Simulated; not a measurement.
# Run report: Ga₂Si, single-point calculation

The run: single-point calculation of Ga₂Si (Pn-3m, 6 atoms in the cell). Method and program: DFT PBE, scalar-relativistic, plane waves, PAW, no spin polarisation.

The structure was made by swapping elements on the sites of another compound; it need not be a known phase. It belongs to a series of runs on one base structure; here: cuprite type (Pn-3m, No. 224).

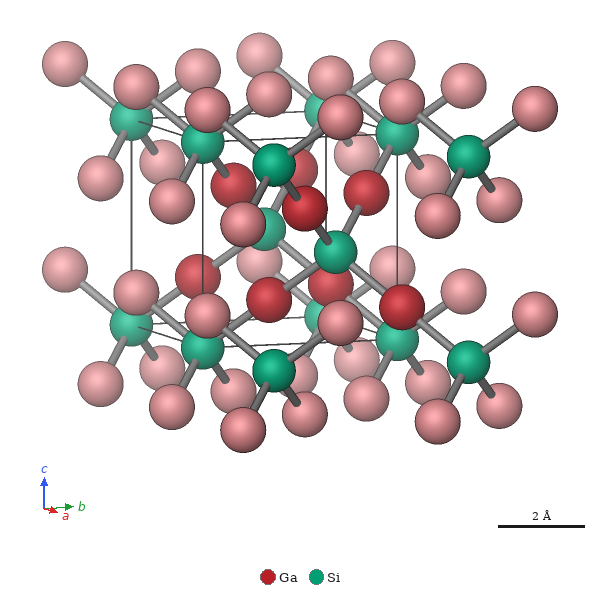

The structure as given in the input (ball-and-stick view of the cell of the calculation, repeated 2 × 1 × 1, seen slightly off an axis; neighbours outside the cell are drawn fainter). Near neighbours in the crystal (not all of them lie inside the picture): Ga has 2 Si at 2.09 Å; Si has 4 Ga at 2.09 Å.

**Input**
```yaml
crystal:
  lattice:
    - [4.8353305021, 0.0, 0.0]
    - [0.0, 4.8353305021, 0.0]
    - [0.0, 0.0, 4.8353305021]
  atoms:
    - { symbol: Ga, position: [0.25, 0.25, 0.25] }
    - { symbol: Ga, position: [0.25, 0.75, 0.75] }
    - { symbol: Ga, position: [0.75, 0.75, 0.25] }
    - { symbol: Ga, position: [0.75, 0.25, 0.75] }
    - { symbol: Si, position: [0.0, 0.0, 0.0] }
    - { symbol: Si, position: [0.5, 0.5, 0.5] }
basis:
  ecutwfc: 420
kpoints:
  mp_grid: { grid: [4, 4, 4] }
hamiltonian:
  xc: pbe
scf:
  occupations: { method: gaussian, width: 0.1 }
  lower_state_search: "off"
output:
  forces: true
  stress: true
  eigenvalues: true
```

Hardware: 1 thread of Intel Xeon (Granite Rapids), 192 GiB of memory available, shared host.

Launch command:
```bash
dft run input.yaml --threads 1 --pin off --max-ram 2560MiB --backend cpu --events-out ev --progress --plain --runs-dir out
```

**The program's output**
```
Engine: dft, x86_64-unknown-linux-gnu
Pseudopotentials: kind: paw
Pseudopotential: Ga, paw, valence charge 13, recommended cutoff 420 eV (normal), Ga.paw
Pseudopotential: Si, paw, valence charge 4, recommended cutoff 420 eV (normal), Si.paw
Functional definition: PBE
  parameter kappa = 0.804
  parameter beta = 0.06672455060314922
  exchange = pbe_x(kappa = kappa, mu = beta*pi^2/3)
  correlation = pbe_c(beta = beta)
Crystal: 6 atoms, lattice volume = 113.052 Å³
Basis set: ecut = 420 eV, 2205 PW (Γ), exchange–correlation on 72×72×72 points (8 copies of the dense FFT grid, shifted against one another)
Bands: 36, of which v1, the nominal top of the filled ones, is band 30 counted from 1 (29 counted from 0)
Symmetry: 48 space group operations
Space group: Pn-3m (ITA 224), of the structure as read, at distance tolerance 4.8e-5 Å
k-points: 10 of 64
Non-local potential: Ga, projectors of the file, l = 0: 2, l = 1: 2, l = 2: 3, l = 3: 1
Non-local potential: Si, projectors of the file, l = 0: 2, l = 1: 2, l = 2: 2
PAW form: soft (Blöchl's): semilocal exchange-correlation on the pseudo side does not see the compensation charge
PAW one-centre angular grid: Ga, 590 points (default); XC on 64 Gauss nodes
PAW one-centre angular grid: Si, 110 points (default); XC on 64 Gauss nodes
Initial density: superposition of atomic densities (neutral atoms: chi_scale 0, normalization atom), corrected by the library's trained network
Initial wavefunctions: pseudopotential atomic-orbital guess
Functional: x = pbe(κ = 0.804, μ = 0.2195149727645171), c = pbe(β = 0.06672455060314922)
SCF iter   1: F=—  HF=-16396.914022 eV  |F-HF|=—  |Δ(HF+E_count)|=         —  Δρ=3.30e-3  dr2=1.49e-2  ethr=1.77e-3  ⟨swp⟩=7.1  Hψ=1522  notcnv=0
preconditioner: auto → Resta (q_TF=auto, 2.455 Å⁻¹)  ε∞=4.6  [insulator: Δε(μ)=0.203 eV  Ē_g=14.265 eV  σ=0.100 eV  W_gap=0.71  n_scr=26 (ndim 8)  ℏωp=27.1 eV  f_vac=0.000  D(μ)=4.04/eV (n_scr^D=26)  ε∞_Penn≈4.6]
SCF iter   2: F=—  HF=-16396.913711 eV  |F-HF|=—  |Δ(HF+E_count)|=   3.11e-4  Δρ=1.66e-3  dr2=4.24e-3  ethr=2.48e-5  ⟨swp⟩=2.3  Hψ=707  notcnv=0
SCF iter   3: F=—  HF=-16396.913432 eV  |F-HF|=—  |Δ(HF+E_count)|=   2.79e-4  Δρ=7.87e-4  dr2=6.78e-4  ethr=7.07e-6  ⟨swp⟩=2.0  Hψ=636  notcnv=0
SCF iter   4: F=—  HF=-16396.913197 eV  |F-HF|=—  |Δ(HF+E_count)|=   2.35e-4  Δρ=2.75e-4  dr2=6.69e-5  ethr=1.13e-6  ⟨swp⟩=2.0  Hψ=633  notcnv=0
SCF iter   5: F=—  HF=-16396.913194 eV  |F-HF|=—  |Δ(HF+E_count)|=   3.32e-6  Δρ=5.63e-5  dr2=4.12e-6  ethr=1.12e-7  ⟨swp⟩=2.2  Hψ=646  notcnv=0
SCF iter   6: F=—  HF=-16396.913195 eV  |F-HF|=—  |Δ(HF+E_count)|=   5.68e-7  Δρ=1.66e-5  dr2=2.24e-7  ethr=6.87e-9  ⟨swp⟩=2.0  Hψ=646  notcnv=0
SCF iter   7: F=-16396.913195 eV  HF=-16396.913195 eV  |F-HF|=7.24e-10  |Δ(HF+E_count)|=   1.87e-7  Δρ=3.21e-6  dr2=9.96e-9  ethr=1.67e-10  ⟨swp⟩=8.1  Hψ=1655  notcnv=0
SCF 1 converged in 7 iterations: F = -16396.913195 eV  dr2 = 9.96e-9
  greatest PAW one-centre occupation: 0.995 electrons in one spin orbital (limit 2), on the Ga atom at site 2 (counted from 0), in its partial waves of l = 2
SCF converged after 7 iterations
Free energy (F): -16396.913195 eV
Harris-Foulkes:  -16396.913195 eV  (|F-HF|=7.24e-10)
Internal energy: -16396.892892 eV  (E = F + TS)
E sigma→0 (E₀):  -16396.903044 eV
Entropy (-TS):   -0.020302 eV (-3.384 meV/atom)
Fermi energy:    8.725803 eV
--- Per-component energies (eV) ---
  E_band       = -194.236880
  E_kinetic    = 559.939017
  E_local      = -8060.980175  (includes V_loc(G=0)·N_el)
  E_nonlocal   = 1738.941395
  E_hartree    = 3757.246142
  E_xc         = -398.497687
  E_vxc        = -339.536959  (∫ρ·V_xc dr)
  E_paw        = -8956.801573  (= ΣΔE_a)
  E_vpaw       = -1607.094916  (= ΣTr[D̂ρ^β])
  E_aug_tail   = -0.000586  (compensation charges beyond the density's cutoff)
  E_ewald      = -5036.739426
  E_smearing   = -0.020302  (= −TS)
  E_closure    = -0.000000  (closes the sum)
  Σ components = -16396.913195   (vs F -16396.913195, Δ=0.00e0)
--- Forces (eV/Å), atoms counted from 1 ---
  atom   1  Ga     0.00000000    -0.00000000     0.00000000
  atom   2  Ga     0.00000000    -0.00000000     0.00000000
  atom   3  Ga     0.00000000    -0.00000000     0.00000000
  atom   4  Ga     0.00000000    -0.00000000    -0.00000000
  atom   5  Si    -0.00000000    -0.00000000     0.00000000
  atom   6  Si    -0.00000000    -0.00000000     0.00000000
  max |Σ_I F_I| component: 1.16e-17 eV/Å
--- Stress (GPa, compression-positive) ---
       30.084810      -0.000000       0.000000
        0.000000      30.084810       0.000000
        0.000000       0.000000      30.084810
  P = ⅓ Tr σ = 30.0848 GPa (300.848 kbar)
--- Band table (eV; the first three rows and the last of 10) ---
  k-point 0: bands = ["-7.2357", "-6.8526", "-6.8526", "-6.8526", "-6.6429", "-6.6429", "-6.6416", "-6.6416", "-6.6416", "-6.5163", "-6.5163", "-6.5158", "-6.5158", "-6.5158", "-6.4966", "-6.4966", "-6.4966", "-6.4358", "-6.4358", "-6.4358", "-3.1516", "-0.4250", "2.6376", "2.6376", "2.6376", "6.1261", "6.1261", "6.1261", "6.1461", "6.1461", "9.8063", "11.7569", "11.7569", "11.7569", "11.9036", "11.9036"]
  k-point 1: bands = ["-7.1762", "-6.9030", "-6.8419", "-6.8419", "-6.6378", "-6.6376", "-6.6347", "-6.6347", "-6.6226", "-6.5308", "-6.5290", "-6.5290", "-6.5203", "-6.5093", "-6.5079", "-6.4930", "-6.4930", "-6.4529", "-6.4427", "-6.4427", "-2.8551", "-0.9141", "2.5229", "2.7771", "2.7771", "4.9369", "5.8895", "5.8895", "6.5786", "7.7223", "9.8526", "10.5342", "10.5342", "11.0935", "12.2916", "12.4951"]
  k-point 2: bands = ["-7.0361", "-7.0361", "-6.8306", "-6.8306", "-6.6317", "-6.6317", "-6.6260", "-6.6260", "-6.5742", "-6.5742", "-6.5446", "-6.5446", "-6.5234", "-6.5234", "-6.4876", "-6.4876", "-6.4845", "-6.4845", "-6.4513", "-6.4513", "-2.0062", "-2.0062", "2.9448", "2.9448", "3.3419", "3.3419", "5.5922", "5.5922", "7.8466", "7.8466", "10.4998", "10.4998", "10.9190", "10.9190", "10.9874", "10.9874"]
  k-point 9: bands = ["-7.2238", "-6.8511", "-6.8511", "-6.8511", "-6.6290", "-6.6290", "-6.6182", "-6.6182", "-6.6182", "-6.5383", "-6.5383", "-6.5383", "-6.4957", "-6.4957", "-6.4957", "-6.4938", "-6.4938", "-6.4938", "-6.4435", "-6.4435", "-1.0949", "-0.8715", "1.6292", "1.6292", "1.6292", "3.6145", "3.6145", "3.6145", "10.0874", "10.0874", "10.0874", "12.8889", "12.8889", "13.3259", "13.3259", "13.3259"]
```

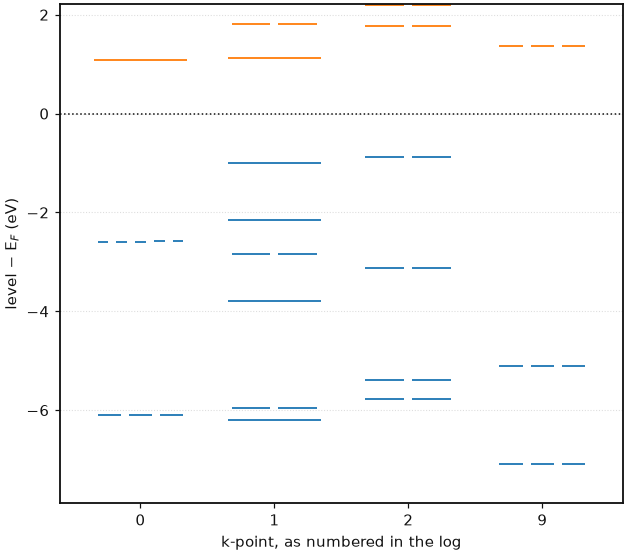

Kohn–Sham levels near the Fermi level (dotted) at the few k-points that the log prints; levels within 0.02 eV of each other stand side by side. The system is metallic on the full mesh.

**Results in brief**

```json
{"quantity": "outcome", "value": "converged"}
{"quantity": "space group (tolerance 0.01 Å)", "value": "Pn-3m (224)"}
{"quantity": "electrons treated", "value": "60"}
{"quantity": "free energy", "value": "−16396.9132 eV"}
{"quantity": "Fermi energy", "value": "8.726 eV"}
{"quantity": "gap on the k-point mesh", "value": "none (metallic)"}
{"quantity": "pressure", "value": "30.08 GPa"}
{"quantity": "largest force (length of the vector)", "value": "under 0.001 eV/Å"}
{"quantity": "wall time", "value": "1.6 s"}
{"quantity": "peak memory", "value": "0.41 GiB"}
```

**Notes**

The cell is under a pressure of 30 GPa at this level, so it is not at its equilibrium volume.
